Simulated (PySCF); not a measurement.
## Fr⁸⁴⁺: atomic calculation

Fr⁸⁴⁺, configuration 1s2 2s1, multiplicity 2. Computed at this level: unrestricted PBE0, even-tempered 18s8p5d5f4g, spin-free X2C-1e, Gaussian nucleus (PySCF).

Input file:
```python
from pyscf import gto, scf, dft, mp, cc
mol = gto.M(atom="Fr 0 0 0", charge=84, spin=1, symmetry="D2h",
            basis=gto.etbs([(0, 18, 71, 2.2), (1, 8, 110, 2.4), (2, 5, 320, 2.4), (3, 5, 490, 2.4), (4, 4, 730, 2.4)]),
            nucmod="G")
mf = dft.UKS(mol, xc="PBE0").sfx2c1e()
mf.irrep_nelec = {'Ag': (2, 1)}
mf.kernel()
```

The script is an equivalent of what the driver set up; the driver started from orbitals of its own, so the log can be shorter than this script's would be, and it computed the properties (radii, ⟨L²⟩, response) afterwards. It held the occupations shell by shell, which the script's counts by irreducible representation don't always enforce.

Hardware: 1 CPU thread, shared host.

Log (extracts):
```
damping factor = 0
level_shift factor = 0
DIIS = <class 'pyscf.scf.diis.CDIIS'>
diis_start_cycle = 1
diis_space = 10
diis_damp = 0
SCF conv_tol = 1e-09
SCF conv_tol_grad = None
number electrons alpha = 2  beta = 1
XC functionals = PBE0
    C. Adamo and V. Barone.,  J. Chem. Phys. 110, 6158 (1999)
    M. Ernzerhof and G. E. Scuseria.,  J. Chem. Phys. 110, 5029 (1999)
cycle= 1 E= -9518.30921507633  delta_E= -0.00665  |g|= 0.0133  |ddm|= 0.0016
cycle= 2 E= -9518.30921509168  delta_E= -1.54e-08  |g|= 5.62e-05  |ddm|= 3.9e-06
cycle= 3 E= -9518.30921509168  delta_E= 1.82e-12  |g|= 4.08e-07  |ddm|= 2.65e-08
converged SCF energy = -9518.30921509168  <S^2> = 0.75000005  2S+1 = 2.0000001
```

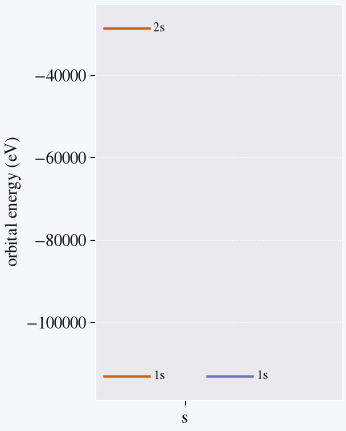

Orbital energies of the mean field, from the top down to −113.1 keV, by angular momentum, α spin at the left of each column and β at the right; ×n counts the orbitals under one label. The highest filled orbital is 2s α at −28.61 keV, the lowest empty one s β at −28.41 keV.

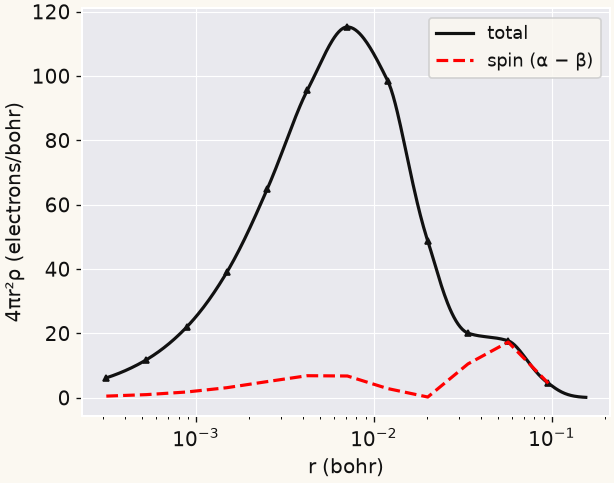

Spherically averaged radial density 4πr²ρ of the mean field and its spin part; markers are the stored points, which are sparse, and the line is a monotone interpolation between them. The largest stored value is 115 electrons/bohr at r = 0.0071 bohr. Root-mean-square radii of the shells: 1s 0.0165, 2s 0.0643 bohr.

Results in brief:

```tsv
quantity	value
outcome	converged
total energy	−9518.3092 hartree
⟨S²⟩	0.750
static polarisability	2.20×10⁻⁵ bohr³
C₆ of the like pair	3.72×10⁻⁸ hartree bohr⁶
SCF iterations	3
CPU time	23 s (integrals apart)
```

Notes:

Radii and densities are those of the two-component orbitals, without the picture-change correction, so the innermost s shells come out slightly too small (about 1 % for 1s near Z = 40, more for heavier atoms).
